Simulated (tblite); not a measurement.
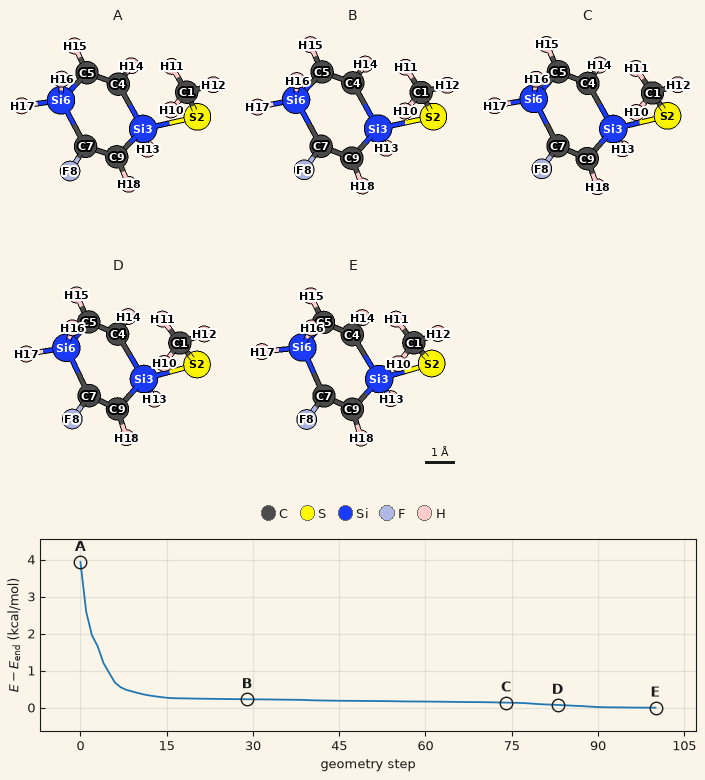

Frames of a relaxation of C₅H₉FSSi₂, marked on the history of the run. The picture is a ball-and-stick view, seen at a tilt.

The calculation used tblite, GFN2-xTB geometry optimisation, gas phase. 

Q: What happens along the run?

A: The largest move after the best rigid fit is that of H16, 0.55 Å. By element the largest moves are H 0.55 Å, C 0.29 Å, Si 0.28 Å, S 0.14 Å, F 0.08 Å. Some distances before and after: Si3–C4 1.842 → 1.882 Å, Si3–C9 1.841 → 1.874 Å, C4–C5 1.360 → 1.333 Å, Si6–H16 1.497 → 1.470 Å. Among the angles between lasting bonds that change: S2–Si3–H13 109.6° → 103.7°, Si3–C9–H18 114.0° → 119.1°, Si3–C9–C7 126.6° → 121.9°. Over 100 geometry steps the energy falls by 3.93 kcal/mol. The run took 1.6 s on 1 thread of Arm Neoverse N1 (shared host). From step 0 to 29: H13 moves most (0.14 Å), energy −3.71 kcal/mol. From step 29 to 74: H12 moves most (0.18 Å), energy −0.09 kcal/mol. From step 74 to 83: H16 moves most (0.23 Å), energy −0.06 kcal/mol. From step 83 to 100: H16 moves most (0.15 Å), energy −0.07 kcal/mol.
